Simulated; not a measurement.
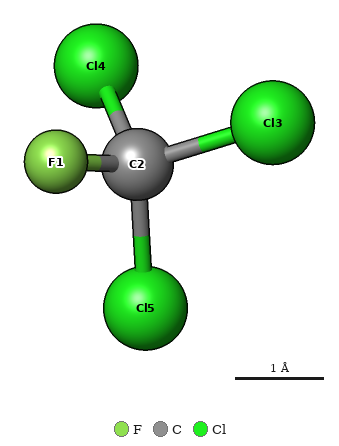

**Figure 1.** The structure as given in the input (ball-and-stick view, seen at a tilt; atoms are numbered from 1 in the order of the input). Bond lengths as drawn: C–Cl 1.76 Å and C–F 1.33 Å.

## Run report: CCl$_{3}$F, geometry relaxation

- system: CCl$_{3}$F, SMILES FC(Cl)(Cl)Cl
- method: MP2/6-31G*, RHF

The geometry comes from this level: PBE0-D4/def2-TZVP. Figures and captions count atoms from 1; the log counts them from 0 in places.

Output
```
The last accepted step is kept in runs//last_step.txt (removed where the run ends without a failure and the disk answers)
Functional definition: HF
  name "HF"
  exchange = exact_x
  correlation = 0
these checks for a lower state are left out or cut short: cluster_reference
875 factors; integrals over basis functions are off by at most 6.1e-5 eV
mean field evaluation 1: about -41240.0535 eV, gradient 4.2e1 eV
mean field evaluation 2: about -41240.1617 eV, gradient 4.3e1 eV
mean field evaluation 4: about -41244.5549 eV, gradient 2.8e0 eV
mean field evaluation 8: about -41244.6081 eV, gradient 1.6e-1 eV
mean field -41244.60814668 eV, -1515.7113927910 hartree, gradient 1.1e-6 eV, S^2 0.000000; 0 other end points of the search recorded, 0 dependent functions left out
17 core orbitals not correlated: weight in the atoms' cores, before any rotation towards them, 1.000 or more for the frozen orbitals, at most 0.000 for the correlated occupied ones
reference -41244.60814668 eV, -1515.7113927910 hartree; 16, 16 occupied and 54, 54 virtual orbitals, 875 factors
second order -18.99565949 eV of doubles, -0.00000000 eV of singles
the calculation of the forces begins
mean field evaluation 16: about -41244.4737 eV, gradient 4.4e-1 eV
relax step   1: F+E_penalty+E_count = -41263.60380617 eV  Δ(F+E_penalty+E_count) = +0.000e0 eV  max|allowed force component| = 5.540e-1 eV/Å  Δτ_max = 0.0000 Å  (53 SCF iters, accepted)
these checks for a lower state are left out or cut short: starts, cluster_reference, orbital_swaps, neighbouring_geometries, increment
875 factors; integrals over basis functions are off by at most 6.1e-5 eV
mean field -41244.60159111 eV, -1515.7111518781 hartree, gradient 1.7e-6 eV, S^2 0.000000; 0 other end points of the search recorded, 0 dependent functions left out
17 core orbitals not correlated: weight in the atoms' cores, before any rotation towards them, 1.000 or more for the frozen orbitals, at most 0.000 for the correlated occupied ones
reference -41244.60159111 eV, -1515.7111518781 hartree; 16, 16 occupied and 54, 54 virtual orbitals, 875 factors
second order -19.01121092 eV of doubles, -0.00000000 eV of singles
the calculation of the forces begins
relax step   2: F+E_penalty+E_count = -41263.61280203 eV  Δ(F+E_penalty+E_count) = -8.996e-3 eV  max|allowed force component| = 2.757e-1 eV/Å  Δτ_max = 0.0099 Å  (49 SCF iters, accepted)
these checks for a lower state are left out or cut short: starts, cluster_reference, orbital_swaps, neighbouring_geometries, increment
875 factors; integrals over basis functions are off by at most 6.1e-5 eV
mean field evaluation 32: about -41244.5868 eV, gradient 4.3e-1 eV
mean field -41244.58741862 eV, -1515.7106310490 hartree, gradient 1.8e-6 eV, S^2 0.000000; 0 other end points of the search recorded, 0 dependent functions left out
17 core orbitals not correlated: weight in the atoms' cores, before any rotation towards them, 1.000 or more for the frozen orbitals, at most 0.000 for the correlated occupied ones
reference -41244.58741862 eV, -1515.7106310490 hartree; 16, 16 occupied and 54, 54 virtual orbitals, 875 factors
second order -19.02766045 eV of doubles, -0.00000000 eV of singles
the calculation of the forces begins
relax step   3: F+E_penalty+E_count = -41263.61507908 eV  Δ(F+E_penalty+E_count) = -2.277e-3 eV  max|allowed force component| = 3.104e-2 eV/Å  Δτ_max = 0.0086 Å  (49 SCF iters, accepted)
these checks for a lower state are left out or cut short: starts, cluster_reference, orbital_swaps, neighbouring_geometries, increment
875 factors; integrals over basis functions are off by at most 6.1e-5 eV
mean field -41244.58820158 eV, -1515.7106598223 hartree, gradient 5.6e-6 eV, S^2 0.000000; 0 other end points of the search recorded, 0 dependent functions left out
17 core orbitals not correlated: weight in the atoms' cores, before any rotation towards them, 1.000 or more for the frozen orbitals, at most 0.000 for the correlated occupied ones
reference -41244.58820158 eV, -1515.7106598223 hartree; 16, 16 occupied and 54, 54 virtual orbitals, 875 factors
second order -19.02698830 eV of doubles, -0.00000000 eV of singles
the calculation of the forces begins
relax step   4: F+E_penalty+E_count = -41263.61518989 eV  Δ(F+E_penalty+E_count) = -1.108e-4 eV  max|allowed force component| = 8.943e-3 eV/Å  Δτ_max = 0.0020 Å  (38 SCF iters, accepted)
these checks for a lower state are left out or cut short: starts, cluster_reference, orbital_swaps, neighbouring_geometries, increment
875 factors; integrals over basis functions are off by at most 6.1e-5 eV
mean field -41244.58858111 eV, -1515.7106737695 hartree, gradient 1.3e-6 eV, S^2 0.000000; 0 other end points of the search recorded, 0 dependent functions left out
17 core orbitals not correlated: weight in the atoms' cores, before any rotation towards them, 1.000 or more for the frozen orbitals, at most 0.000 for the correlated occupied ones
reference -41244.58858111 eV, -1515.7106737695 hartree; 16, 16 occupied and 54, 54 virtual orbitals, 875 factors
second order -19.02661844 eV of doubles, -0.00000000 eV of singles
the calculation of the forces begins
relax step   5: F+E_penalty+E_count = -41263.61519955 eV  Δ(F+E_penalty+E_count) = -9.659e-6 eV  max|allowed force component| = 2.522e-5 eV/Å  Δτ_max = 0.0005 Å  (38 SCF iters, accepted)
these checks for a lower state are left out or cut short: cluster_reference
875 factors; integrals over basis functions are off by at most 6.1e-5 eV
mean field evaluation 64: about -41242.0571 eV, gradient 3.6e1 eV
```

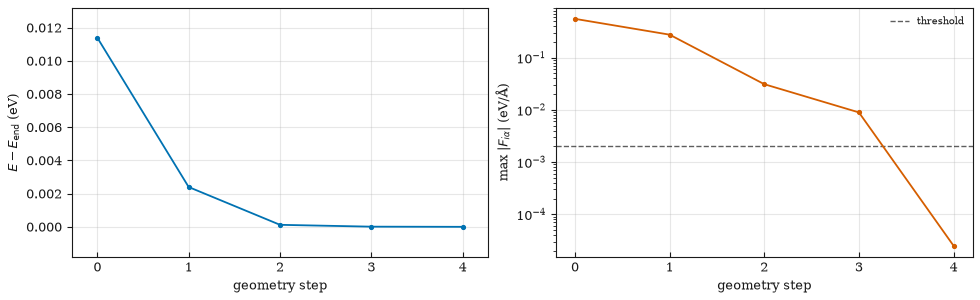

**Figure 2.** Progress of the relaxation, step by step (the first geometry is step 0 here and step 1 in the log). Over 4 geometry steps the energy falls by 0.011 eV. Largest force component: 0.55 eV/Å at the start, under 0.0001 eV/Å at the end. C2 moves most after the best rigid fit: 0.015 Å. By element the largest moves are C 0.015 Å, Cl 0.008 Å, F 0.008 Å. Among the contacts that change: F1–C2 1.333 → 1.355 Å. (Atoms are counted from 1 in the order of the input.)

```
mean field -41244.58858111 eV, -1515.7106737695 hartree, gradient 1.3e-6 eV, S^2 0.000000; 1 other end points of the search recorded, 0 dependent functions left out
17 core orbitals not correlated: weight in the atoms' cores, before any rotation towards them, 1.000 or more for the frozen orbitals, at most 0.000 for the correlated occupied ones
reference -41244.58858111 eV, -1515.7106737695 hartree; 16, 16 occupied and 54, 54 virtual orbitals, 875 factors
second order -19.02661844 eV of doubles, -0.00000000 eV of singles
the calculation of the forces begins
Total energy: -41263.61519955 eV, -1516.4098891004 hartree
Atom 0 at     0.917026    -0.825365     0.681189 Å, force     0.000004    -0.000005     0.000006 eV/Å
Atom 1 at     0.035102    -0.031594     0.026074 Å, force     0.000001    -0.000003     0.000006 eV/Å
Atom 2 at    -1.387906     0.155690     1.047928 Å, force     0.000019     0.000004    -0.000025 eV/Å
Atom 3 at    -0.378780    -0.820849    -1.493794 Å, force    -0.000002     0.000022     0.000017 eV/Å
Atom 4 at     0.814548     1.522118    -0.261408 Å, force    -0.000022    -0.000017    -0.000003 eV/Å
Dipole moment:    -0.056537     0.050886    -0.041997 e Å
Checks for a lower state left out: cluster_reference
```

Trajectory as extended XYZ (Å, eV, eV/Å), 5 frames, from step=1 to step=5
```
5
Properties=species:S:1:pos:R:3:forces:R:3 step=1 energy=-41263.60381
F     0.9119   -0.8207    0.6774    0.5371  -0.4835   0.3991
C     0.0447   -0.0402    0.0332   -0.5540   0.4987  -0.4117
Cl   -1.3845    0.1576    1.0410   -0.1093  -0.0191   0.1421
Cl   -0.3800   -0.8145   -1.4892   -0.0010  -0.1240  -0.1310
Cl    0.8079    1.5178   -0.2624    0.1272   0.1278   0.0015
5
Properties=species:S:1:pos:R:3:forces:R:3 step=2 energy=-41263.61280
F     0.9125   -0.8213    0.6779    0.2757  -0.2481   0.2048
C     0.0382   -0.0344    0.0284   -0.2584   0.2326  -0.1919
Cl   -1.3873    0.1553    1.0481   -0.0177   0.0037   0.0100
Cl   -0.3783   -0.8211   -1.4933   -0.0064  -0.0070  -0.0182
Cl    0.8148    1.5215   -0.2611    0.0068   0.0189  -0.0046
5
Properties=species:S:1:pos:R:3:forces:R:3 step=3 energy=-41263.61508
F     0.9182   -0.8264    0.6820   -0.0146   0.0131  -0.0108
C     0.0364   -0.0328    0.0270   -0.0305   0.0275  -0.0227
Cl   -1.3889    0.1564    1.0475    0.0302  -0.0117  -0.0070
Cl   -0.3796   -0.8203   -1.4946    0.0159   0.0021   0.0290
Cl    0.8139    1.5231   -0.2620   -0.0010  -0.0310   0.0115
5
Properties=species:S:1:pos:R:3:forces:R:3 step=4 energy=-41263.61519
F     0.9173   -0.8256    0.6814   -0.0089   0.0080  -0.0066
C     0.0351   -0.0316    0.0261    0.0085  -0.0076   0.0063
Cl   -1.3877    0.1558    1.0475   -0.0062  -0.0009   0.0077
Cl   -0.3789   -0.8205   -1.4935   -0.0002  -0.0067  -0.0073
Cl    0.8141    1.5219   -0.2615    0.0069   0.0072   0.0000
5
Properties=species:S:1:pos:R:3:forces:R:3 step=5 energy=-41263.61520
F     0.9170   -0.8254    0.6812    0.0000   0.0000   0.0000
C     0.0351   -0.0316    0.0261    0.0000   0.0000   0.0000
Cl   -1.3879    0.1557    1.0479    0.0000   0.0000   0.0000
Cl   -0.3788   -0.8208   -1.4938    0.0000   0.0000   0.0000
Cl    0.8145    1.5221   -0.2614    0.0000   0.0000   0.0000
```

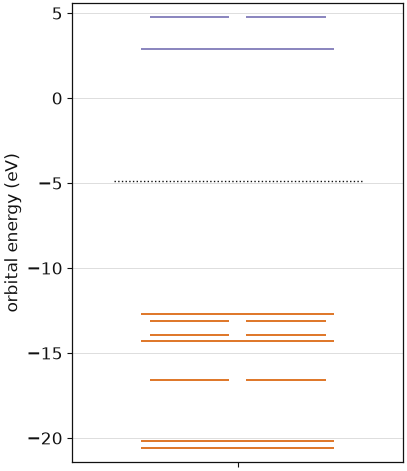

**Figure 3.** Orbital energies near the frontier (SCF reference); the dotted line parts filled from empty levels, and levels within 0.02 eV of each other stand side by side. Highest filled −12.68 eV, lowest empty 2.87 eV, 15.55 eV apart.

This output came from the following input.

Input file
```yaml
crystal:
  periodic: [false, false, false]
  atoms:
    - symbol: F
      position_ang: [0.911880, -0.820730, 0.677360]
    - symbol: C
      position_ang: [0.044670, -0.040210, 0.033190]
    - symbol: Cl
      position_ang: [-1.384510, 0.157610, 1.040990]
    - symbol: Cl
      position_ang: [-0.379970, -0.814480, -1.489160]
    - symbol: Cl
      position_ang: [0.807920, 1.517810, -0.262390]
basis:
  gaussian:
    orbitals: "6-31G*"
output: {orbitals: {seedname: orbitals}}
correlation:
  method: mp2
relax:
  f_tol: 0.002
total_charge: 0
```

Run as:
```bash
dft run input.yaml --threads 1 --pin off --max-ram 3480MiB --events-out events.jsonl --progress --plain --runs-dir runs
```

Summary

- outcome: converged
- total energy: −1516.409889 hartree
- SCF energy: −1515.710674 hartree
- MP2 energy: −1516.409889 hartree
- correlation energy: −0.699215 hartree
- basis functions: 87
- largest force: 0.000 eV/Å
- SCF solution under orbital rotations: stable
- HOMO of the SCF reference: −12.68 eV
- LUMO of the SCF reference: 2.87 eV
- hardware: 1 thread of Arm Neoverse V2, 112 GiB of memory available, shared host
- wall time: 23 s
- peak memory: 0.19 GiB
